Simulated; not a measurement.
# BF2H: what the fields show

```yaml
atoms:
  - { symbol: F, position_ang: [0.4052, 1.7100, -1.3870] }
  - { symbol: B, position_ang: [0.1597, 0.7552, -0.6117] }
  - { symbol: F, position_ang: [-0.4161, -1.5022, 1.2178] }
  - { symbol: H, position_ang: [-0.2354, -0.7870, 0.6372] }
```

Geometry: PBE0-D4/def2-TZVP; at this geometry the atoms fall into two loosely joined parts.

Method: RKS PBE0-D4/def2-TZVPP.

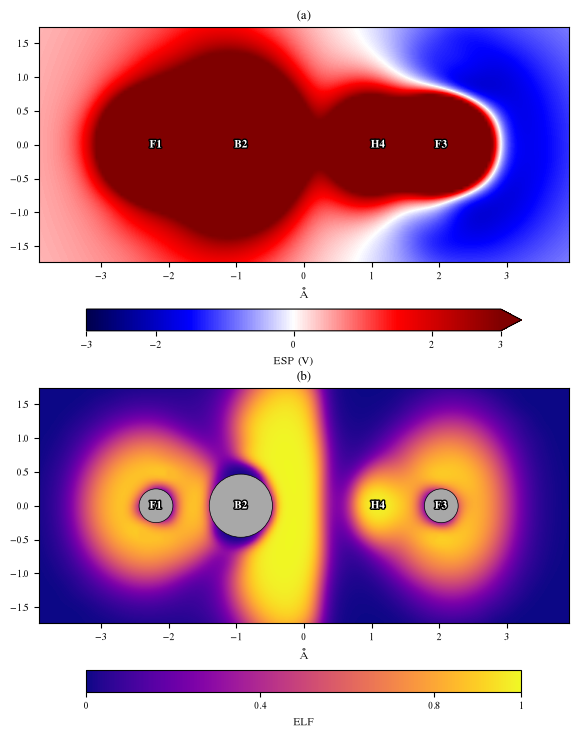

Figure 1. (a) molecular electrostatic potential; (b) ELF on a plane that holds the molecular axis. Grey discs cover the atomic cores in the ELF map.

> Read the bonding off the picture.

- Atoms in the plane: F, B and H.
- B–F (1.25 Å): the ELF peaks at about 0.85 between the atoms: a short, strongly polar bond.
- F–H (0.94 Å): the ELF climbs to about 1 towards the hydrogen, as it does in any bond to H: a covalent bond by its length.
- The ELF also peaks beside F3 and F1, away from the bonds: lone-pair regions.
- In this plane, outside the dense part of the molecule, the potential is most negative (−1.8 V) near F3.

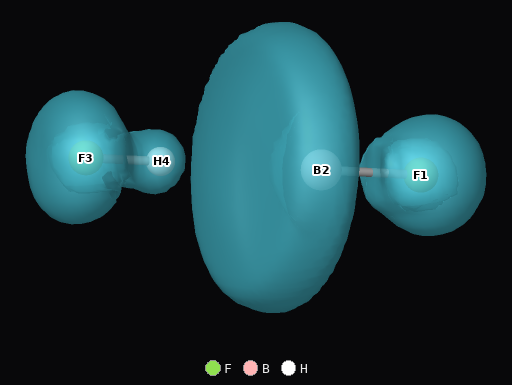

Figure 2. Isosurface of the ELF at 0.8 (cyan), seen from one side. Only the valence region is drawn (cores and ρ < 0.01 e/Å³ removed).

> Describe the localisation domains.

The surface consists of one region on F in which the atom's valence shell and bonds are merged, one lobe on B, pointing away from the bonds (lone pairs) and one joined region spread over several atoms (F, H), in which their bonds and any lone pairs are merged.

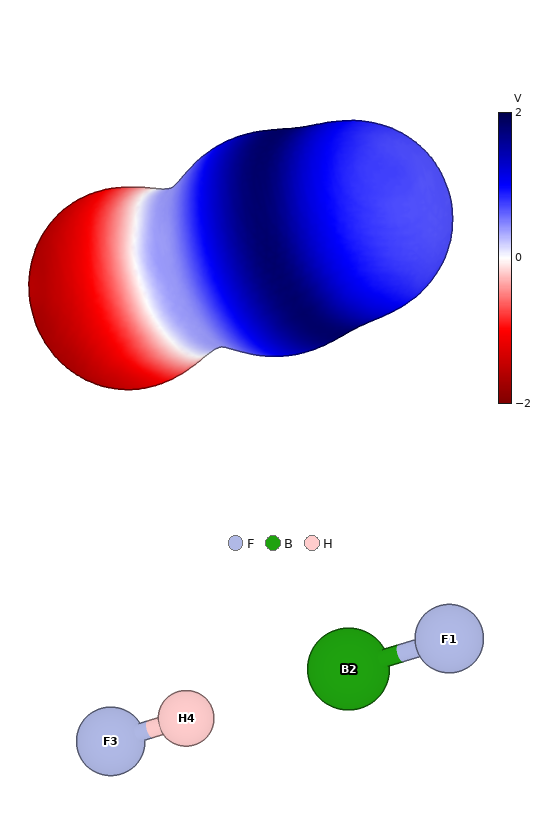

Figure 3. The electrostatic potential painted on the density surface at 0.002 e/bohr³, seen at a tilt; the colour scale runs from red (negative) to blue (positive). The bare structure is drawn below in the same view.

> Where is the surface potential most negative and most positive?

The most negative region (about −1.6 V) lies over F3, the most positive (about +1.8 V) over B2.

Run time: the PBE0-D4/def2-TZVPP run behind this (4 atoms in its input) needed 0.6 s of wall time on 2 threads of Arm Neoverse V1. Command: `dft run in.yaml --threads 2 --pin off --events-out ev --progress --plain --max-ram 4352MiB`. The host was shared, so the time is rough. The program was a development build.
